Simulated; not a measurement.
**Single-point calculation of LaC$_{2}$**

- system: LaC$_{2}$ (I4/mmm, 3 atoms in the cell)
- method: DFT, PBE, plane waves, PAW, no spin polarisation

The structure was built on a prototype by a generator; it need not be a known phase. Figures and captions count atoms from 1; the log counts them from 0 in places.

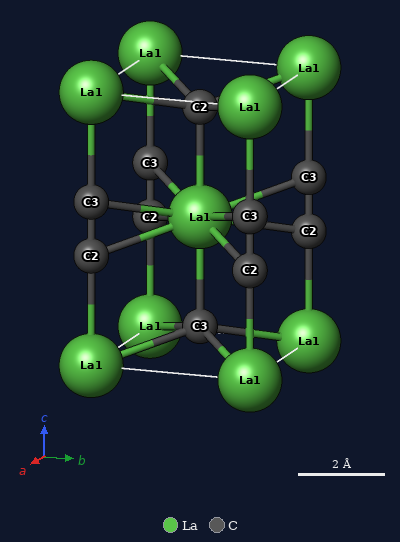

Fig. 1: The structure as given in the input (ball-and-stick view of the cell 2 times as large as that of the calculation, set on its symmetry axes, seen slightly off an axis; atoms are numbered from 1 in the order of the input).

Input:
```yaml
crystal:
  lattice:
    - [-1.9689226315, 1.9689226315, 3.2795917205]
    - [1.9689226315, -1.9689226315, 3.2795917205]
    - [1.9689226315, 1.9689226315, -3.2795917205]
  atoms:
    - { symbol: La, position: [0.0, 0.0, 0.0] }
    - { symbol: C, position: [0.4012840893, 0.4012840893, 0.0] }
    - { symbol: C, position: [0.5987159107, 0.5987159107, 0.0] }
basis:
  ecutwfc: "400 eV"
  ecutrho_ratio: 4
kpoints:
  mp_grid: { grid: [12, 12, 12] }
hamiltonian:
  xc: pbe
scf:
  occupations: { method: gaussian, width: 0.05 }
output:
  forces: true
  stress: true
```

Hardware: 4 threads of Intel Xeon @ 2.50GHz (Skylake/Cascade Lake), 189 GiB of memory available, shared host.

Launched with:
```bash
dft run input.yaml --threads 4 --pin off --max-ram 9216MiB --backend cpu --events-out ev --progress --plain --runs-dir out
```

What the program printed:
```
Warning: basis.ecutwfc = 400 eV is below the records' recommended 420 eV, and the density's cutoff is lower with it unless basis.ecutrho_ratio is high enough to keep the records' density cutoff: compare with a run at a higher cutoff
Warning: basis.ecutrho_ratio = 4 (ecutrho = 1600 eV) is below the records' recommended 1680 eV
Engine: dft, x86_64-unknown-linux-gnu
Pseudopotentials: kind: paw
Pseudopotential: La, paw, valence charge 11, recommended cutoff 420 eV (normal), La.paw
Pseudopotential: C, paw, valence charge 4, recommended cutoff 420 eV (normal), C.paw
Functional definition: PBE
  parameter kappa = 0.804
  parameter beta = 0.06672455060314922
  exchange = pbe_x(kappa = kappa, mu = beta*pi^2/3)
  correlation = pbe_c(beta = beta)
Crystal: 3 atoms, lattice volume = 50.855 Å³
Basis set: ecut = 400 eV, 911 PW (Γ), exchange–correlation on 60×60×60 points (8 copies of the dense FFT grid, shifted against one another)
Bands: 14, of which v1, the nominal top of the filled ones, is band 10 counted from 1 (9 counted from 0)
Symmetry: 16 space group operations
Space group: I4/mmm (ITA 139), of the structure as read, at distance tolerance 3.7e-5 Å
k-points: 163 of 1728
Non-local potential: La, projectors of the file, l = 0: 3, l = 1: 2, l = 2: 2, l = 3: 3
Non-local potential: C, projectors of the file, l = 0: 2, l = 1: 2, l = 2: 1
PAW form: soft (Blöchl's): semilocal exchange-correlation on the pseudo side does not see the compensation charge
PAW one-centre angular grid: La, 590 points (default); XC on 64 Gauss nodes
PAW one-centre angular grid: C, 110 points (default); XC on 64 Gauss nodes
Initial density: superposition of atomic densities (neutral atoms: chi_scale 0, normalization atom), corrected by the library's trained network
Initial wavefunctions: pseudopotential atomic-orbital guess
Functional: x = pbe(κ = 0.804, μ = 0.2195149727645171), c = pbe(β = 0.06672455060314922)
SCF iter   1: F=—  HF=-6752.456460 eV  |F-HF|=—  |Δ(HF+E_count)|=         —  Δρ=2.59e-3  dr2=5.89e-3  ethr=1.77e-3  ⟨swp⟩=4.2  Hψ=10631  notcnv=0
preconditioner: auto → Kerker (q_TF=auto, 2.315 Å⁻¹)  [metal: Δε(μ)=0.019 eV  Ē_g=11.350 eV  σ=0.050 eV  W_gap=0.22  n_scr=14 (ndim 8)  ℏωp=21.5 eV  f_vac=0.000  D(μ)=1.09/eV (n_scr^D=10)]
SCF iter   2: F=—  HF=-6752.456666 eV  |F-HF|=—  |Δ(HF+E_count)|=   2.06e-4  Δρ=1.21e-3  dr2=1.04e-3  ethr=3.10e-5  ⟨swp⟩=2.7  Hψ=5517  notcnv=0  defer=60
SCF iter   3: F=—  HF=-6752.457271 eV  |F-HF|=—  |Δ(HF+E_count)|=   6.05e-4  Δρ=4.35e-4  dr2=9.03e-5  ethr=5.49e-6  ⟨swp⟩=2.0  Hψ=3259  notcnv=0  defer=60
SCF iter   4: F=—  HF=-6752.457302 eV  |F-HF|=—  |Δ(HF+E_count)|=   3.08e-5  Δρ=7.90e-5  dr2=3.40e-6  ethr=4.75e-7  ⟨swp⟩=2.5  Hψ=3666  notcnv=0  defer=60
SCF iter   5: F=—  HF=-6752.457303 eV  |F-HF|=—  |Δ(HF+E_count)|=   1.64e-6  Δρ=2.44e-5  dr2=3.67e-7  ethr=1.79e-8  ⟨swp⟩=2.3  Hψ=3266  notcnv=0  defer=60
SCF iter   6: F=-6752.457303 eV  HF=-6752.457303 eV  |F-HF|=9.34e-9  |Δ(HF+E_count)|=   1.79e-7  Δρ=5.94e-6  dr2=2.26e-8  ethr=5.26e-10  ⟨swp⟩=5.0  Hψ=8218  notcnv=0
SCF 1 converged in 6 iterations: F = -6752.457303 eV  dr2 = 2.26e-8
  greatest PAW one-centre occupation: 0.972 electrons in one spin orbital (limit 2), on the La atom at site 0 (counted from 0), in its partial waves of l = 0
```

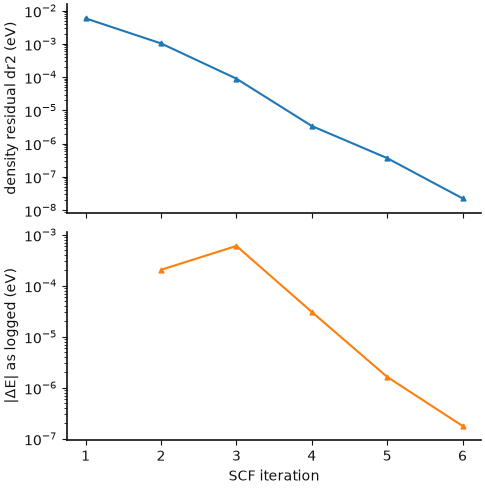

Fig. 2: Convergence of the self-consistent field: density residual dr2 and size of the energy change against the SCF iteration. The residual falls at every step.

```
SCF converged after 6 iterations
Free energy (F): -6752.457303 eV
Harris-Foulkes:  -6752.457303 eV  (|F-HF|=9.34e-9)
Internal energy: -6752.455927 eV  (E = F + TS)
E sigma→0 (E₀):  -6752.456615 eV
Entropy (-TS):   -0.001377 eV (-0.459 meV/atom)
Fermi energy:    10.462382 eV
--- Per-component energies (eV) ---
  E_band       = -27.355945
  E_kinetic    = 365.462797
  E_local      = -510.539649  (includes V_loc(G=0)·N_el)
  E_nonlocal   = 151.691781
  E_hartree    = 153.805489
  E_xc         = -234.410485
  E_vxc        = -265.078375  (∫ρ·V_xc dr)
  E_paw        = -5614.536273  (= ΣΔE_a)
  E_vpaw       = -76.502928  (= ΣTr[D̂ρ^β])
  E_aug_tail   = 0.000022  (compensation charges beyond the density's cutoff)
  E_ewald      = -1063.929609
  E_smearing   = -0.001377  (= −TS)
  E_closure    = -0.000000  (closes the sum)
  Σ components = -6752.457303   (vs F -6752.457303, Δ=0.00e0)
--- Forces (eV/Å), atoms counted from 1 ---
  atom   1  La     0.00000000     0.00000000     0.00000000
  atom   2  C      0.00000000     0.00000000    -0.00220785
  atom   3  C     -0.00000000     0.00000000     0.00220785
  max |Σ_I F_I| component: 2.08e-17 eV/Å
--- Stress (GPa, compression-positive) ---
        0.839103       0.000000       0.000000
        0.000000       0.839103       0.000000
        0.000000      -0.000000       0.853242
  P = ⅓ Tr σ = 0.8438 GPa (8.438 kbar)
```

Summary:

- outcome: converged
- space group (tolerance 0.01 Å): I4/mmm (139)
- electrons treated: 19
- free energy: −6752.4573 eV
- Fermi energy: 10.462 eV
- pressure: 0.84 GPa
- largest force (length of the vector): 0.002 eV/Å
- wall time: 3.7 s (CPU time 11 s)
- peak memory: 0.45 GiB

Remarks:

Settings chosen away from the usual ones: basis.ecutwfc = "400 eV". Warnings of the run: the cutoff is below the recommended one.
